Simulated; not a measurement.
**BFH5NSi: short molecular-dynamics run**

Wanted for BFH5NSi: a short molecular-dynamics run. SMILES: NB(F)[SiH3].

Program: an electronic-structure code through its Python package. Level of theory: PBE0/def2-SVP. These are calculated values, not measurements.

## Step 1: The system

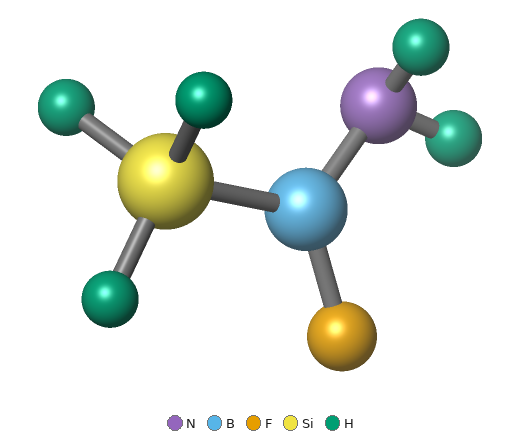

The starting structure, viewed from a chosen angle; nitrogen purple, boron blue, fluorine amber, silicon yellow, hydrogen teal.

The script holds or builds the structure itself.

## Step 2: The code

md_bfh5nsi.py

```python
'''Molecular dynamics of one BFH5NSi molecule.'''

from dataclasses import dataclass

import dft
import numpy as np


@dataclass(frozen=True)
class RunConfig:
    basis_set: str = 'def2-SVP'
    functional: str = 'pbe0'
    n_steps: int = 40
    temperature_k: int = 500


settings = RunConfig()


def main() -> None:
    geometry_ang = [
        ('N', [0.2556, 1.3889, -0.8462]),
        ('B', [0.6187, 0.086, -0.2812]),
        ('F', [1.9677, -0.3398, -0.3659]),
        ('Si', [-0.6319, -1.0588, 0.5283]),
        ('H', [1.0718, 1.892, -1.2371]),
        ('H', [-0.1399, 2.0304, -0.0633]),
        ('H', [-1.7109, -1.3986, -0.458]),
        ('H', [-0.0206, -2.2871, 0.9935]),
        ('H', [-1.3219, -0.3592, 1.7129]),
    ]
    molecule = dft.Crystal.molecule()
    for symbol, xyz in geometry_ang:
        molecule = molecule.atom(symbol, xyz)

    job = (
        molecule.calculation()
        .basis(gaussian=settings.basis_set)
        .functional(settings.functional)
    )
    symbols = [site.symbol for site in molecule.cartesian_sites]
    start = np.array([site.position_ang for site in molecule.cartesian_sites], dtype=float)
    rep = job.relax(force_tolerance=0.02, max_steps=100).run().report
    end = np.array(rep['positions_ang'])
    minimum = dft.Crystal.molecule()
    for symbol, place in zip(symbols, end):
        minimum = minimum.atom(symbol, place.tolist())

    # dynamics from the relaxed geometry
    job = (
        minimum.calculation()
        .basis(gaussian=settings.basis_set)  # the orbital basis, by name
        .functional(settings.functional)
        .md('nvt_langevin', timestep=0.5, steps=settings.n_steps, temperature=settings.temperature_k, initial_velocities='maxwell_boltzmann', seed=46, friction=0.02)
    )
    frames = []
    result = job.session().plan().execute(on_event=lambda e: frames.append(e['data']) if e['event'] == 'md_step' else None)
    print('t (fs)   E_pot (eV)      E_kin (eV)   T (K)   d(0-1) (A)')
    for f in frames[::3]:
        xyz = np.array(f['positions_ang'])
        print(f'{f["time_fs"]:6.2f} {f["lagrangian_ev"]:14.5f} {f["e_kin_ev"]:10.5f} {f["temperature_k"]:8.1f} {np.linalg.norm(xyz[0] - xyz[1]):9.4f}')
    print('mean temperature', round(float(np.mean([f['temperature_k'] for f in frames])), 1), 'K')
    symbols = [site.symbol for site in molecule.cartesian_sites]
    with open('last_frame.xyz', 'w') as handle:
        handle.write(f'{len(symbols)}\nt = {frames[-1]["time_fs"]} fs\n')
        handle.writelines('{:2s} {:10.5f} {:10.5f} {:10.5f}\n'.format(s, *xyz) for s, xyz in zip(symbols, frames[-1]['positions_ang']))


if __name__ == '__main__':
    main()
```

## Step 3: The calls as engine input

The engine receives this input (first run):

```yaml
crystal:
  periodic: [false, false, false]
  atoms:
    - { symbol: "N", position_ang: [0.2556, 1.3889, -0.8462] }
    - { symbol: B, position_ang: [0.6187, 0.086, -0.2812] }
    - { symbol: F, position_ang: [1.9677, -0.3398, -0.3659] }
    - { symbol: Si, position_ang: [-0.6319, -1.0588, 0.5283] }
    - { symbol: H, position_ang: [1.0718, 1.892, -1.2371] }
    - { symbol: H, position_ang: [-0.1399, 2.0304, -0.0633] }
    - { symbol: H, position_ang: [-1.7109, -1.3986, -0.458] }
    - { symbol: H, position_ang: [-0.0206, -2.2871, 0.9935] }
    - { symbol: H, position_ang: [-1.3219, -0.3592, 1.7129] }
basis:
  gaussian:
    orbitals: def2-SVP
hamiltonian:
  xc: pbe0
relax:
  f_tol: 0.02
  max_steps: 100
```

## Step 4: Running it

Started as:

```bash
$ python md_bfh5nsi.py
```

Standard output:

```text
t (fs)   E_pot (eV)      E_kin (eV)   T (K)   d(0-1) (A)
  0.00   -12829.85496    0.51704    444.4    1.3937
  1.50   -12829.79556    0.47009    404.1    1.4143
  3.00   -12829.71524    0.35164    302.3    1.4313
  4.50   -12829.68337    0.32017    275.2    1.4420
  6.00   -12829.65697    0.38422    330.3    1.4465
  7.50   -12829.65707    0.39886    342.9    1.4464
  9.00   -12829.64900    0.46312    398.1    1.4409
 10.50   -12829.56371    0.37427    321.7    1.4278
 12.00   -12829.58663    0.40241    345.9    1.4104
 13.50   -12829.65071    0.48322    415.4    1.3911
 15.00   -12829.57890    0.48582    417.6    1.3751
 16.50   -12829.57035    0.53322    458.4    1.3645
 18.00   -12829.62339    0.58879    506.1    1.3637
 19.50   -12829.58406    0.53884    463.2    1.3720
mean temperature 385.6 K
```

Wall time 2.8 min (1 thread of Arm Neoverse V1, shared host); peak memory 0.24 GiB.

last_frame.xyz, as written:

```xyz
9
t = 20.0 fs
N     0.58714    1.54664   -0.50563
B     0.71207    0.18210   -0.39006
F     1.63191   -0.51169   -1.04130
Si   -0.74649   -1.02879    0.46769
H     1.21293    2.12046   -0.95805
H    -0.16156    1.98125   -0.02243
H    -1.14638   -2.02547   -0.52115
H    -0.34891   -1.74971    1.68156
H    -1.83875   -0.13362    0.99707
```

## Step 5: What changed from run to run

The engine's inputs for the other runs:

Run 2, against run 1:

```diff
@@ -4,9 +4,9 @@
-    - { symbol: "N", position_ang: [0.2556, 1.3889, -0.8462] }
-    - { symbol: B, position_ang: [0.6187, 0.086, -0.2812] }
-    - { symbol: F, position_ang: [1.9677, -0.3398, -0.3659] }
-    - { symbol: Si, position_ang: [-0.6319, -1.0588, 0.5283] }
-    - { symbol: H, position_ang: [1.0718, 1.892, -1.2371] }
-    - { symbol: H, position_ang: [-0.1399, 2.0304, -0.0633] }
-    - { symbol: H, position_ang: [-1.7109, -1.3986, -0.458] }
-    - { symbol: H, position_ang: [-0.0206, -2.2871, 0.9935] }
-    - { symbol: H, position_ang: [-1.3219, -0.3592, 1.7129] }
+    - { symbol: "N", position_ang: [0.5755592423912982, 1.488970222380739, -0.43519219687083444] }
+    - { symbol: B, position_ang: [0.6274371933164001, 0.09692927626678548, -0.4778317832154854] }
+    - { symbol: F, position_ang: [1.5879205007837773, -0.4746968781830008, -1.2237440046527326] }
+    - { symbol: Si, position_ang: [-0.6909324295598125, -1.0744382725727366, 0.5370958557280634] }
+    - { symbol: H, position_ang: [1.2337932450526254, 2.0696748320128644, -0.9435188915464447] }
+    - { symbol: H, position_ang: [-0.11104415632483064, 2.003808681175044, 0.09800749721029821] }
+    - { symbol: H, position_ang: [-1.4691411364513953, -1.9553270871161124, -0.3916746099624431] }
+    - { symbol: H, position_ang: [0.00994272559398103, -1.9627136995561119, 1.5187843808926607] }
+    - { symbol: H, position_ang: [-1.6749351848020437, -0.23840707440747133, 1.3010737524169182] }
@@ -18,3 +18,8 @@
-relax:
-  f_tol: 0.02
-  max_steps: 100
+md:
+  timestep: 0.5
+  n_steps: 40
+  ensemble: nvt_langevin
+  temperature: 500.0
+  friction: 0.02
+  initial_velocities: maxwell_boltzmann
+  seed: 46
```

## Step 6: The engine's runs

From the records of these 2 runs:

| run | kind of run | energy from run 1 (eV) | SCF cycles in all | CPU time (s) |
| --- | --- | --- | --- | --- |
| 1 | relaxation | 0.0000 | 107 | 43 |
| 2 | dynamics | 0.2711 | 338 | 130 |

## Step 7: The relaxation of run 1, step by step

Step by step:

| step | E - E(step 1) (eV) | largest force component (eV/Å) |
| --- | --- | --- |
| 1 | 0.0000 | 3.5200 |
| 2 | -0.4859 | 2.4190 |
| 3 | -0.7420 | 0.8847 |
| 4 | -0.8574 | 0.4518 |
| 5 | -0.8932 | 0.3030 |
| 6 | -0.9086 | 0.0788 |
| 7 | -0.9124 | 0.0614 |
| 8 | -0.9133 | 0.1115 |
| 9 | -0.9142 | 0.0625 |
| 10 | -0.9149 | 0.0129 |
| 11 | -0.9152 | 0.0199 |
| 12 | -0.9152 | 0.0120 |

Step 1 is the start.

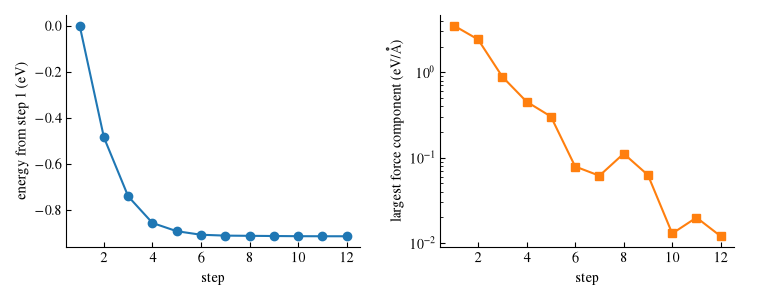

Energy and largest force along the relaxation.

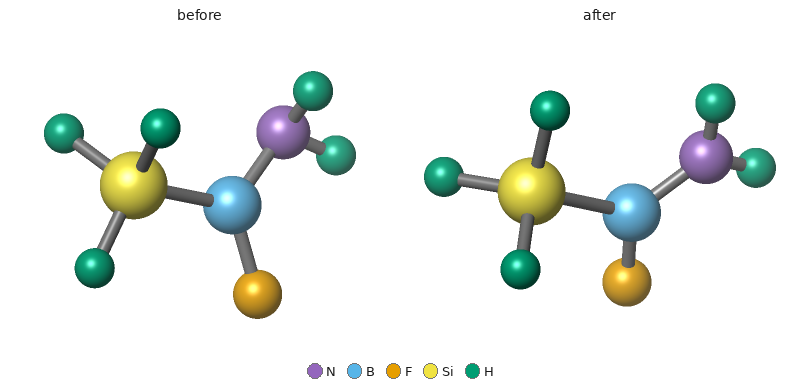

The structure before (left) and after (right) the relaxation, drawn at the same scale.

Before: Bond lengths: N1–B2 1.466 Å, B2–F3 1.417 Å, B2–Si4 1.879 Å, N1–H5 1.035 Å, N1–H6 1.087 Å, Si4–H7 1.501 Å, Si4–H8 1.449 Å, Si4–H9 1.539 Å. Angles: N1–B2–F3 118.7°, N1–B2–Si4 122.9°, F3–B2–Si4 118.4°, B2–N1–H5 112.5°, B2–N1–H6 109.7°, H5–N1–H6 105.8°, B2–Si4–H7 109.5°, B2–Si4–H8 112.0°, B2–Si4–H9 110.7°, H7–Si4–H8 108.8°, H7–Si4–H9 106.6°, H8–Si4–H9 109.1°.

After: Bond lengths: N1–B2 1.394 Å, B2–F3 1.344 Å, B2–Si4 2.035 Å, N1–H5 1.014 Å, N1–H6 1.010 Å, Si4–H7 1.498 Å, Si4–H8 1.498 Å, Si4–H9 1.500 Å. Angles: N1–B2–F3 117.9°, N1–B2–Si4 122.4°, F3–B2–Si4 119.7°, B2–N1–H5 122.2°, B2–N1–H6 123.4°, H5–N1–H6 114.4°, B2–Si4–H7 111.5°, B2–Si4–H8 111.4°, B2–Si4–H9 111.0°, H7–Si4–H8 107.5°, H7–Si4–H9 107.6°, H8–Si4–H9 107.7°.

## Step 8: The trajectory

One row in 2:

| time (fs) | T (K) | change of potential energy (meV/atom) | mean square move (Å²) |
| --- | --- | --- | --- |
| 0.0 | 444 | 0.0 | 0.0000 |
| 1.0 | 453 | 3.3 | 0.0007 |
| 2.0 | 377 | 10.0 | 0.0024 |
| 3.0 | 302 | 15.5 | 0.0049 |
| 4.0 | 290 | 17.8 | 0.0073 |
| 5.0 | 294 | 20.4 | 0.0101 |
| 6.0 | 330 | 22.0 | 0.0133 |
| 7.0 | 367 | 22.3 | 0.0168 |
| 8.0 | 338 | 21.8 | 0.0202 |
| 9.0 | 398 | 22.9 | 0.0237 |
| 10.0 | 387 | 28.8 | 0.0275 |
| 11.0 | 309 | 33.8 | 0.0313 |
| 12.0 | 346 | 29.8 | 0.0348 |
| 13.0 | 392 | 23.2 | 0.0377 |
| 14.0 | 404 | 24.4 | 0.0404 |
| 15.0 | 418 | 30.7 | 0.0442 |
| 16.0 | 441 | 33.2 | 0.0473 |
| 17.0 | 460 | 29.4 | 0.0498 |
| 18.0 | 506 | 25.7 | 0.0527 |
| 19.0 | 453 | 28.8 | 0.0564 |
| 20.0 | 455 | 30.1 | 0.0607 |

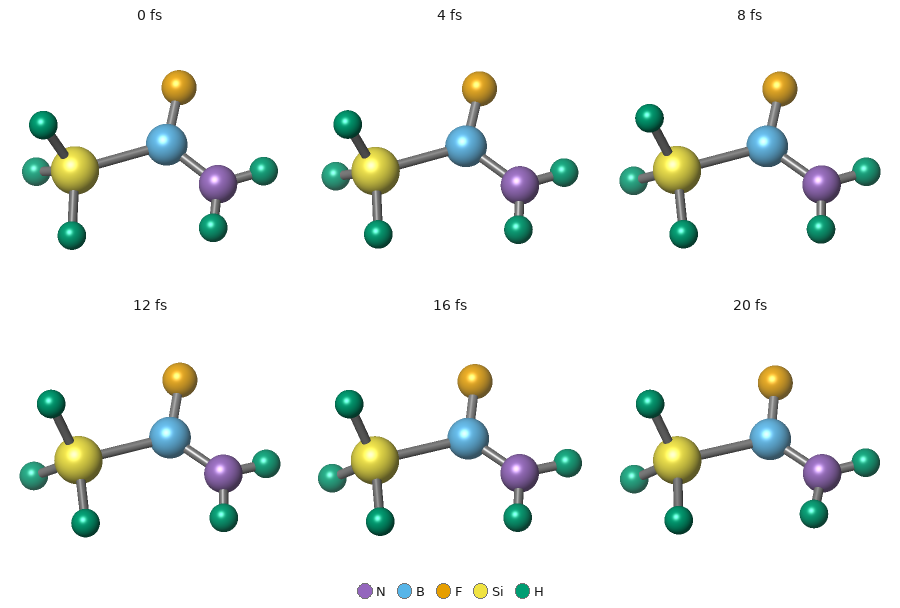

Six frames of the run. Sticks are drawn by distance alone, so a stretched bond can lose its stick.

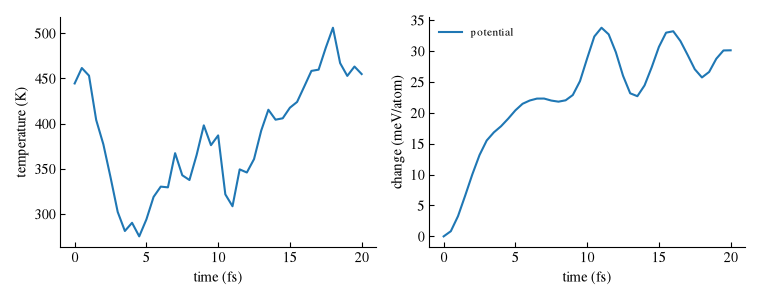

Temperature and energies against time.

Positions (Å) and forces (eV/Å) at 20.0 fs:

```xyz
9

N     0.587    1.547   -0.506   -1.021   -1.570    1.065
B     0.712    0.182   -0.390   -1.291   -1.382    0.258
F     1.632   -0.512   -1.041    1.017    0.016   -0.396
Si   -0.746   -1.029    0.468    0.458    1.449    0.394
H     1.213    2.120   -0.958    1.749    1.729   -1.328
H    -0.162    1.981   -0.022   -0.621    0.699    0.380
H    -1.146   -2.025   -0.521   -0.452   -0.366   -0.454
H    -0.349   -1.750    1.682    0.385   -0.375    0.406
H    -1.839   -0.134    0.997   -0.224   -0.202   -0.325
```

## Step 9: Summary of results

| quantity | value |
| --- | --- |
| runs compared | 2 |
| moves of the relaxation of run 1 | 11 |
| energy gained in run 1 | 0.915 eV |
| last largest force component of run 1 | 0.0120 eV/Å |
| length of the run | 40 steps, 20 fs |
| mean temperature, second half | 415 K |
| farthest move | 0.43 Å |

Run 1: After 11 moves the largest shift is 0.948 Å, of atom 3 (F). So large a move can change the bonding: the results belong to the relaxed structure. The temperature swings between 275 and 506 K, with a mean of 415 K in the second half; 9 atoms fluctuate widely. 20 fs show the first vibrations only, not equilibrium. The trajectory is only some femtoseconds long, and gives no averages; where the script doesn't relax first, it starts from a rough generated geometry. The printed temperature counts all 3N degrees of freedom under Langevin dynamics, so the first row lies under the target.
